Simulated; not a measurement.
## Mo2N monolayer: modes against uniaxial strain along the armchair direction, normal to a, with the width clamped

Aim: how do the optical modes of Mo2N monolayer shift and split under this strain?

Method: DFT PBE, scalar-relativistic, plane waves, PAW; PAW set soft_1.

### Step 1. Set-up

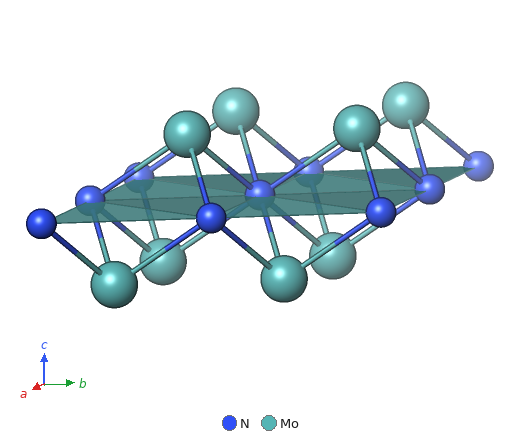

The cell as given, slightly off an axis (nitrogen blue, molybdenum teal). 2×2×1 cells are drawn. Some periodic images of atoms are drawn too.

The cell holds 3 atoms: 1 N and 2 Mo. Cell: a = 2.950 Å, b = 2.950 Å, c = 28.600 Å, α = 90.0°, β = 90.0°, γ = 120.0°. Vacuum lies along c. The height across the vacuum is the one that the program set for its solve, not the one typed.

### Step 2. A rough relaxation first

The start is far from rest, so a relaxation with loose tolerances brings it close first. The program lengthens the typed cell of 20.0 Å along the normal to 28.6 Å, as its cut-off of the electrostatics needs, and moves no atom.

input.yaml reads:

```yaml
crystal:
  lattice:
    - [2.95, 0.0, 0.0]
    - [-1.475, 2.55477, 0.0]
    - [0.0, 0.0, 20.0]
  atoms:
    - { symbol: "N", position: [0.0, 0.0, 0.5] }
    - { symbol: Mo, position: [0.333333, 0.666667, 0.56] }
    - { symbol: Mo, position: [0.666667, 0.333333, 0.44] }
  periodic: [true, true, false]
kpoints:
  mp_grid: { grid: [9, 9, 1] }
hamiltonian:
  xc: pbe
  pseudopotentials: { kind: paw, paw: { folder: soft_1 } }
scf:
  occupations: { method: gaussian, width: 0.1 }
output:
  forces: true
  stress: true
  eigenvalues: true
relax:
  adjacent_minimum: "off"
  f_tol: 0.05
  max_steps: 80
  cell: { stress_2d_tol: 0.02 }
```

Run with:

```bash
$ dft run input.yaml --threads 4 --pin off --max-ram 16384MiB --backend cpu --events-out ev --progress --plain --runs-dir out
```

Numbers of over 12 decimals in the logs are rounded to 6 here.

What it wrote:

```text
[...]
F+E_penalty+E_count = -10293.91966087 eV   max|allowed force component| = 2.638e-4 eV/Å   (the final SCF, on the basis selected at the relaxed cell)
  cell:  # Å, volume = 191.8095 Å³
    - [2.782830, 0, 0]
    - [-1.391415, 2.410002, 0]
    - [0, 0, 28.6]
  atoms:
    - { symbol: N, position: [0, 0, 0.349650] }
    - { symbol: Mo, position: [0.333333, 0.666667, 0.399139] }
    - { symbol: Mo, position: [0.666667, 0.333333, 0.300162] }
[key lines of the parts left out:]
SCF converged after 6 iterations
Free energy (F): -10293.919661 eV
Fermi energy:    -5.123059 eV
P = ½ c Tr σ = 0.0055 N/m
```

The job ended after 13 s (4 threads of Arm Neoverse V1, shared host; peak memory 0.44 GiB).

This run has no spin polarisation although its electron count is odd.

Relaxation path:

```csv
step,energy less that of the first step (eV),largest force component (eV/Å),volume (Å³)
1,0.0000,0.8338,215.55
2,-0.1626,0.4737,202.81
3,-0.2030,0.0028,199.76
4,-0.2239,0.2733,189.67
5,-0.2261,0.1234,194.53
6,-0.2325,0.0039,192.06
7,-0.2326,0.0035,191.89
8*,-0.2301,0.0031,191.89
9,-0.2301,0.0003,191.81
10*,-0.2301,0.0003,191.81
```

Relaxation steps marked * repeat the geometry before them on a plane-wave basis chosen anew for their cell, so energy and pressure can jump there.

The run keeps the 12 symmetry operations that it works with, so distortions that break them were not tested.

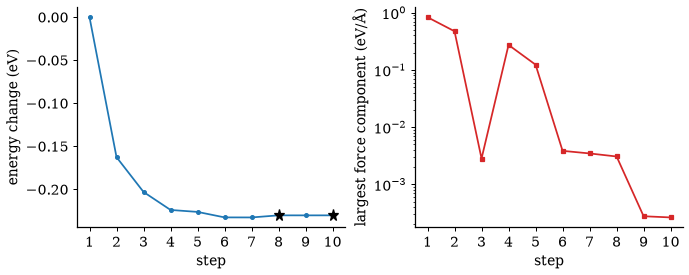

Energy and largest force along the relaxation. Stars mark steps on a basis chosen anew.

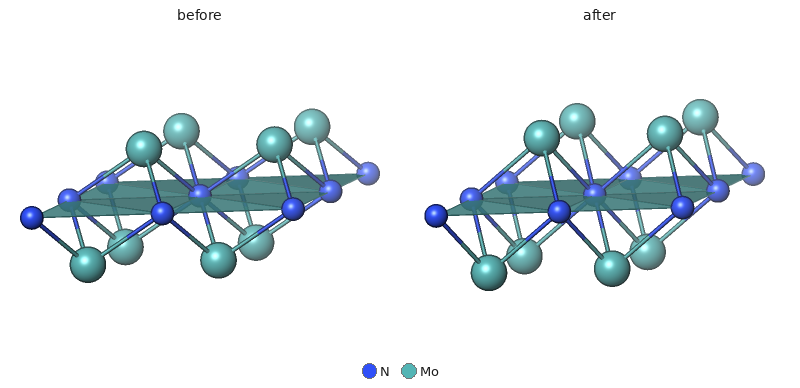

Before and after, at one scale.

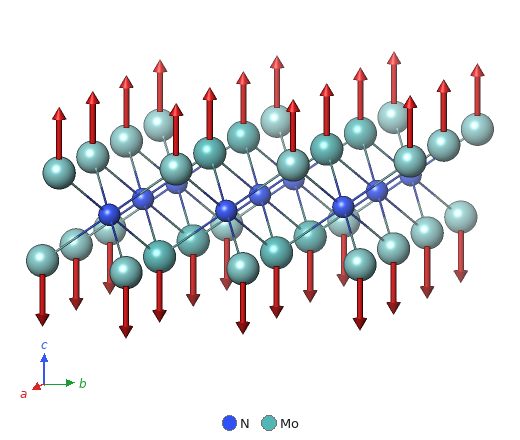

Displacements in the relaxation, exaggerated, measured against the changing cell; the longest in the cell stands for 0.22 Å. 2×2×1 cells are drawn. Some periodic images of atoms are drawn too.

```csv
cell as run,before,after,change
a (Å),2.950,2.783,-5.7 %
b (Å),2.950,2.783,-5.7 %
```

The atoms that moved most (Å, along periodic axes as changes of fractional coordinates times the final cell, across vacuum about the mean position):

```csv
atom,dx,dy,dz,length
Mo3,0.000,0.000,-0.215,0.215
Mo2,0.000,0.000,0.215,0.215
```

Final coordinates:

```
N Mo
1.0
     2.78283    0.00000    0.00000
    -1.39142    2.41000    0.00000
     0.00000    0.00000   28.60000
N Mo
1 2
Direct
  0.00000 0.00000 0.34965
  0.33333 0.66667 0.39914
  0.66667 0.33333 0.30016
```

Numbers from this step:

* gap on the k-mesh: 0 eV
* area per atom: 2.236 Å²

The relaxation ends with a largest force component of 2.6e-4 eV/Å.

### Step 3. Bringing the structure to rest

Harmonic phonons are second derivatives at a point where the forces vanish, and they are wanted at zero stress, so atoms and cell are relaxed first.

input.yaml, the sections that differ from step 2:

```yaml
crystal:
  lattice:
    - [2.7828302061, 0.0, 0.0]
    - [-1.391415103, 2.4100016529, 0.0]
    - [0.0, 0.0, 28.6]
  atoms:
    - { symbol: "N", position: [0.0, 0.0, 0.3496503497] }
    - { symbol: Mo, position: [0.3333333333, 0.6666666667, 0.3991389797] }
    - { symbol: Mo, position: [0.6666666667, 0.3333333333, 0.3001617196] }
  periodic: [true, true, false]
kpoints:
  mp_grid: { grid: [18, 18, 1] }
relax:
  adjacent_minimum: "off"
  f_tol: 0.005
  max_steps: 80
  cell: { stress_2d_tol: 0.02 }
# hamiltonian, scf, output: as in step 2
```

What it wrote:

```text
[...]
Crystal: 3 atoms, lattice volume = 191.809 Å³
Basis set: ecut = 420 eV, 3803 PW (Γ), exchange–correlation on 40×40×384 points (8 copies of the dense FFT grid, shifted against one another)
Bands: 21, of which v1, the nominal top of the filled ones, is band 17 counted from 1 (16 counted from 0)
Symmetry: 12 space group operations
[...]
k-points: 37 of 324
[...]
--- Relaxed structure (6 steps of the walk, 5 accepted, 2 SCFs on fresh bases) ---
[...]
cell:  # Å, volume = 194.3459 Å³
    - [2.801169, -2.9057767312275355e-11, 0]
    - [-1.400585, 2.425884, 0]
    - [0, 0, 28.6]
  atoms:
    - { symbol: N, position: [0, 0, 0.349650] }
    - { symbol: Mo, position: [0.333333, 0.666667, 0.398274] }
    - { symbol: Mo, position: [0.666667, 0.333333, 0.301026] }
[key lines of the parts left out:]
SCF converged after 5 iterations
Free energy (F): -10293.901673 eV
Fermi energy:    -5.050066 eV
P = ½ c Tr σ = 0.0010 N/m
```

Wall time 25 s (4 threads); peak memory 0.46 GiB.

Step by step:

```csv
step,energy less that of the first step (eV),largest force component (eV/Å),volume (Å³)
1,0.0000,0.0746,191.81
2,-0.0019,0.0850,193.37
3,0.0009,0.2017,194.22
4,-0.0026,0.0044,194.26
5,-0.0026,0.0004,194.30
6*,-0.0032,0.0004,194.30
7,-0.0032,0.0001,194.35
8*,-0.0032,0.0001,194.35
```

Relaxation steps marked * repeat the geometry before them on a plane-wave basis chosen anew for their cell, so energy and pressure can jump there. Relaxation step 3 was tried and not accepted.

Forces are held to the 12 operations that the run works with; a distortion that breaks them can't arise in this run.

```csv
cell as run,before,after,change
a (Å),2.783,2.801,+0.7 %
b (Å),2.783,2.801,+0.7 %
```

The atoms that moved most (Å, along periodic axes as changes of fractional coordinates times the final cell, across vacuum about the mean position):

```csv
atom,dx,dy,dz,length
Mo3,0.000,0.000,0.025,0.025
Mo2,0.000,0.000,-0.025,0.025
```

Final coordinates:

```xyz
3
Lattice="2.8012 0.0000 0.0000 -1.4006 2.4259 0.0000 0.0000 0.0000 28.6000" Properties=species:S:1:pos:R:3
N     0.0000    0.0000   10.0000
Mo    0.0000    1.6173   11.3906
Mo    1.4006    0.8086    8.6094
```

Numbers from this step:

| Quantity | Value |
| --- | --- |
| area per atom | 2.265 Å² |

The relaxation ends with a largest force component of 5.4e-5 eV/Å.

### Step 4. Tight relaxation

Phonons need small forces and stress, so the relaxation is finished with tight tolerances on 18×18×1 k points.

input.yaml reads:

```yaml
crystal:
  lattice:
    - [2.8011690991, 0.0, 0.0]
    - [-1.4005845495, 2.4258836001, 0.0]
    - [0.0, 0.0, 28.6]
  atoms:
    - { symbol: "N", position: [0.0, 0.0, 0.3496503497] }
    - { symbol: Mo, position: [0.3333333333, 0.6666666667, 0.3982744638] }
    - { symbol: Mo, position: [0.6666666667, 0.3333333333, 0.3010262355] }
  periodic: [true, true, false]
kpoints:
  mp_grid: { grid: [18, 18, 1] }
hamiltonian:
  xc: pbe
  pseudopotentials: { kind: paw, paw: { folder: soft_1 } }
scf:
  occupations: { method: methfessel_paxton, width: 0.2 }
output:
  forces: true
  stress: true
  eigenvalues: true
  write_density: true
  write_potential: true
  elf: true
  volumetric_format: npy
relax:
  adjacent_minimum: "off"
  f_tol: 0.001
  max_steps: 60
  cell: { stress_2d_tol: 0.002 }
```

What it wrote:

```text
[...]
Crystal: 3 atoms, lattice volume = 194.346 Å³
Basis set: ecut = 420 eV, 3839 PW (Γ), exchange–correlation on 40×40×384 points (8 copies of the dense FFT grid, shifted against one another)
Bands: 21, of which v1, the nominal top of the filled ones, is band 17 counted from 1 (16 counted from 0)
Symmetry: 12 space group operations
[...]
k-points: 37 of 324
[...]
--- Relaxed structure (2 steps of the walk, 2 accepted, 1 SCFs on fresh bases) ---
[...]
cell:  # Å, volume = 194.3426 Å³
    - [2.801145, -2.8867306020894985e-11, 0]
    - [-1.400573, 2.425863, 0]
    - [0, 0, 28.6]
  atoms:
    - { symbol: N, position: [0, 0, 0.349650] }
    - { symbol: Mo, position: [0.333333, 0.666667, 0.398275] }
    - { symbol: Mo, position: [0.666667, 0.333333, 0.301026] }
[key lines of the parts left out:]
SCF converged after 10 iterations
Free energy (F): -10293.895547 eV
Fermi energy:    -5.049371 eV
P = ½ c Tr σ = 0.0008 N/m
```

Run time: 11 s. Hardware: 4 threads; peak memory 0.45 GiB; 42 s of CPU time.

Little changed from the start: no atom moved by 0.005 Å and no cell edge by 0.1 %.

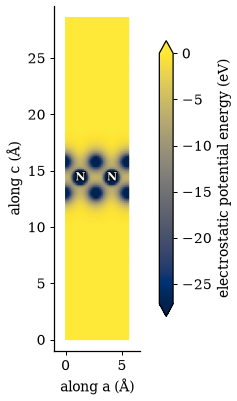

Electrostatic potential energy in the ac plane at fractional y = 0.000, with atoms of N within 0.2 Å of it. With pseudopotentials it is smooth inside the atoms' cores, unlike the true potential. The map starts off the cell's origin, so that atoms lie inside it.

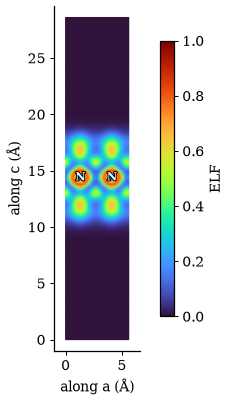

ELF in the ac plane at fractional y = 0.000, with atoms of N within 0.2 Å of it. It is the smooth field of the valence electrons, not physical close to the nuclei. The map starts off the cell's origin, so that atoms lie inside it.

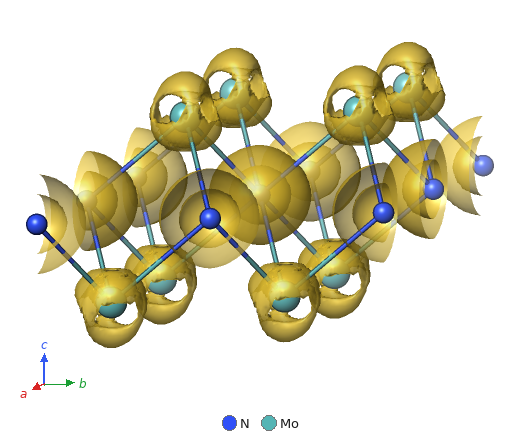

Surface of ELF = 0.72. 2×2×1 cells are drawn.

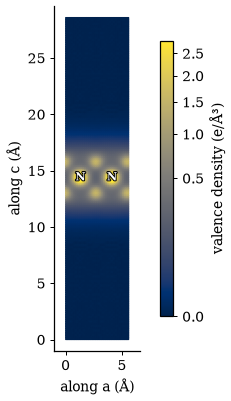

Valence density in the ac plane at fractional y = 0.000, with atoms of N within 0.2 Å of it. It is the smooth field of the valence electrons, not physical close to the nuclei. The map starts off the cell's origin, so that atoms lie inside it. The colour scale is stretched toward low values.

The largest force component left is 0.11 meV/Å, within the tolerances set.

### Step 5. Zone-centre response at rest

Phonons follow from the second derivative of the energy, found here by linear response.

The modes at rest are the reference of the series.

input.yaml, the sections that differ from step 4:

```yaml
crystal:
  lattice:
    - [2.8011454422, 0.0, 0.0]
    - [-1.4005727211, 2.4258631126, 0.0]
    - [0.0, 0.0, 28.6]
  atoms:
    - { symbol: "N", position: [0.0, 0.0, 0.3496503497] }
    - { symbol: Mo, position: [0.3333333333, 0.6666666667, 0.3982745419] }
    - { symbol: Mo, position: [0.6666666667, 0.3333333333, 0.3010261574] }
  periodic: [true, true, false]
output:
  eigenvalues: true
phonons:
  method: dfpt
# kpoints, hamiltonian, scf: as in step 4
# relax: removed
```

What it wrote:

```text
Warning: crystal.symmetry: narrowed to the stabiliser of the run's FFT grids — unitary ops 12 → 6. A phonons.method: dfpt run fills in the rows of the dynamical matrix that it does not solve by its symmetry operations, which is exact only for operations that map its FFT grids onto themselves: filled in by any other, the frequencies could depend on the order in which like atoms are typed, or, by more than the grids' own error, on where the crystal sits among the grids' points. Excluded: 6 operations. The run can therefore solve more perturbations, solve them on more k-points, or both, and cost more. [rest of the remark cut]
[...]
Crystal: 3 atoms, lattice volume = 194.343 Å³
Basis set: ecut = 420 eV, 3839 PW (Γ), exchange–correlation on 40×40×384 points (8 copies of the dense FFT grid, shifted against one another)
Bands: 21, of which v1, the nominal top of the filled ones, is band 17 counted from 1 (16 counted from 0)
Symmetry: 12 space group operations
k-points: 91 of 324 (irreducible under 2 space group operations, time reversal used)
[...]
SCF iter   1: F=—  HF=-10297.588821 eV  |F-HF|=—  |Δ(HF+E_count)|=         —  Δρ=7.72e-2  dr2=1.58e1  ethr=3.10e-3  ⟨swp⟩=11.6  Hψ=15480  notcnv=0
[...]
SCF iter   2: F=—  HF=-10294.854228 eV  |F-HF|=—  |Δ(HF+E_count)|=    2.73e0  S|Δr|=    0.00e0  Δρ=5.23e-2  dr2=5.17e0  ethr=3.10e-3  ⟨swp⟩=11.1  Hψ=24508  notcnv=0
automatic band count: the SCF goes on with 25 bands, as 21 were too few: they end inside the smearing window of the response
SCF iter   3: F=—  HF=-10293.925408 eV  |F-HF|=—  |Δ(HF+E_count)|=   9.29e-1  S|Δr|=    0.00e0  Δρ=8.43e-3  dr2=1.89e-1  ethr=3.10e-3  ⟨swp⟩=4.0  Hψ=6714  notcnv=0  defer=146
[...]
SCF iter  12: F=-10293.895547 eV  HF=-10293.895547 eV  |F-HF|=1.16e-10  |Δ(HF+E_count)|=  7.04e-10  S|Δr|=    0.00e0  Δρ=5.67e-8  dr2=4.08e-12  ethr=1.00e-12  ⟨swp⟩=23.3  Hψ=23958  notcnv=0
SCF 1 converged in 12 iterations: F = -10293.895547 eV  dr2 = 4.08e-12
[...]
DFPT response loops at Γ: preconditioner auto → none (partly filled bands, converged f_vac=0.740); β = 0.50; Broyden in place of MSR1
SCF converged after 12 iterations
[...]
Free energy (F): -10293.895547 eV
[...]
Internal energy: -10293.893060 eV  (E = F + TS)
E sigma→0 (E₀):  -10293.894925 eV
Entropy (-TS):   -0.002487 eV (-0.829 meV/atom)
Fermi energy:    -5.049373 eV
[...]
--- Band table (eV; the first three rows and the last of 91) ---
  k-point 0: bands = [... 13 lower, -6.2744, -6.2744, -6.0924, -5.9711, -5.4658, -4.6433, -4.6433, -4.1714, ... 4 higher]
  k-point 1: bands = [... 13 lower, -6.5526, -6.1736, -6.0315, -5.9923, -5.5103, -4.7452, -4.7286, -4.0584, ... 4 higher]
  k-point 2: bands = [... 13 lower, -7.0274, -6.2691, -5.9508, -5.8760, -5.4051, -4.8125, -4.8040, -3.8847, ... 4 higher]
  k-point 90: bands = [... 13 lower, -6.9279, -6.5944, -6.2322, -4.9877, -3.8414, -3.4605, -2.3679, -2.2374, ... 4 higher]
  ° read free of the cell's end (the report's vacuum.weakly_bound_levels)
--- Phonons (Γ-DFPT): 6 representative perturbations + reference, on 91 of 324 k-points (Σ response iterations 32) ---
  ASR residual: 4.547e-5 → 0.000e0 eV/Å²; symmetrization residual: 5.628e-6 eV/Å²
  The last average, over the group as it would stand without the narrowing to the FFT grids, took up to 5.961e-7 eV/Å² of the zone centre's force constants
  ASR residual per site (eV/Å²): 4.55e-5 4.38e-5 4.16e-5
  Γ frequencies (cm⁻¹): 0.00 0.00 0.00 123.78 123.78 178.93 252.15 252.15 592.54
  non-analytic LO–TO correction: not included (Born effective charges unavailable; polar crystals: no LO–TO splitting at Γ)
```

It took 91 s on 4 threads; peak memory 1.3 GiB.

Numbers from this step:

| Item | Value |
| --- | --- |
| sum-rule residual before enforcement | 4.55e-5 eV/Å² |
| point group | -3m |
| highest optical mode at the zone centre (no LO-TO term) | 592.5 cm⁻¹ |
| lowest optical zone-centre mode | 123.8 cm⁻¹ |

Patterns of degenerate modes are one choice out of their space. Modes at Γ, with each element's share of the kinetic energy:

```csv
mode,frequency (cm⁻¹),symmetry,N %,Mo %
1,0.0,acoustic,7,93
2,0.0,acoustic,7,93
3,0.0,acoustic,7,93
4,123.8,Eg,0,100
5,123.8,Eg,0,100
6,178.9,A1g,0,100
7,252.2,Eu,93,7
8,252.2,Eu,93,7
9,592.5,A2u,93,7
```

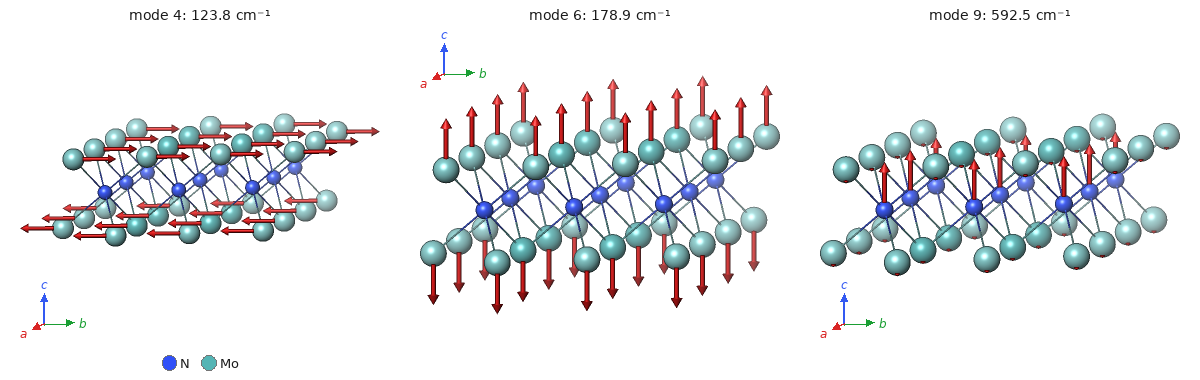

Displacement patterns of modes 4, 6 and 9 at Γ; arrows are exaggerated. 2×2×1 cells are drawn. Some periodic images of atoms are drawn too.

Before it was imposed, the acoustic sum rule was missed by 4.5e-5 eV/Å². Small misses are needed for a sound result but don't prove that mesh and cutoff are converged. The lowest optical mode is real, 124 cm⁻¹.

### Step 6. A member of the series: uniaxial strain of +5 % along the armchair direction, normal to a, with the width clamped

The cell takes a uniaxial strain of +5 % along the armchair direction, normal to a, with the width clamped. The cell is held, and the atoms relax in it.

input.yaml, the sections that differ from step 5:

```yaml
crystal:
  lattice:
    - [2.8011454422, 0.0, 0.0]
    - [-1.4005727211, 2.5471562682, 0.0]
    - [0.0, 0.0, 28.6]
  atoms:
    - { symbol: "N", position: [0.0, 0.0, 0.3496503497] }
    - { symbol: Mo, position: [0.3238953954, 0.6477907908, 0.3961527112] }
    - { symbol: Mo, position: [0.6761046046, 0.3522092092, 0.3031479882] }
  periodic: [true, true, false]
output:
  forces: true
  stress: true
  eigenvalues: true
relax:
  adjacent_minimum: "off"
  f_tol: 0.001
  max_steps: 60
# kpoints, hamiltonian, scf: as in step 5
# phonons: removed
```

What it wrote:

```text
[...]
--- Relaxed structure (5 steps of the walk, 5 accepted, 0 SCFs on fresh bases) ---
  F+E_penalty+E_count = -10293.86269631 eV   max|allowed force component| = 5.700e-5 eV/Å
  cell:  # Å, volume = 204.0597 Å³
    - [2.8011454422, 0.0, 0.0]
    - [-1.4005727211, 2.5471562682, 0.0]
    - [0.0, 0.0, 28.6]
  atoms:
    - { symbol: N, position: [0, 0.0, 0.349650] }
    - { symbol: Mo, position: [0.321404, 0.642808, 0.395772] }
    - { symbol: Mo, position: [0.678596, 0.357192, 0.303529] }
[key lines of the parts left out:]
SCF converged after 4 iterations
Free energy (F): -10293.862696 eV
Fermi energy:    -4.971216 eV
P = ½ c Tr σ = -3.2019 N/m
```

Wall time 30 s (4 threads); peak memory 0.62 GiB.

The steps of the relaxation:

```csv
step,energy less that of the first step (eV),largest force component (eV/Å)
1,0.0000,0.1543
2,-0.0019,0.0382
3,-0.0022,0.0200
4,-0.0023,0.0015
5,-0.0023,0.0001
```

The run keeps the 4 symmetry operations that it works with, so distortions that break them were not tested.

The atoms that moved most (Å):

```csv
atom,dx,dy,dz,length
Mo3,0.000,0.013,0.011,0.017
Mo2,0.000,-0.013,-0.011,0.017
```

The relaxed structure:

```cif
data_structure
_symmetry_space_group_name_H-M 'P 1'
_symmetry_Int_Tables_number 1
_cell_length_a 2.8011
_cell_length_b 2.9068
_cell_length_c 28.6000
_cell_angle_alpha 90.000
_cell_angle_beta 90.000
_cell_angle_gamma 118.805
_cell_volume 204.06
loop_
_atom_site_label
_atom_site_type_symbol
_atom_site_fract_x
_atom_site_fract_y
_atom_site_fract_z
_atom_site_occupancy
N1 N 0.00000 0.00000 0.34965 1
Mo2 Mo 0.32140 0.64281 0.39577 1
Mo3 Mo 0.67860 0.35719 0.30353 1
```

Numbers from this step:

| Quantity | Value |
| --- | --- |
| area per atom | 2.378 Å² |

The largest force component left is 0.057 meV/Å.

[end of part 1 of 2]

[Logs are printed without paths, hosts, clocks, repeated set-up lines and the standing remarks that a program may print on its own settings, such as how far it seeks lower states.]

[Hosts, paths, dates, database ids (printed as entryN), source tags and the programs' standing remarks are cut or masked in the printed files.]
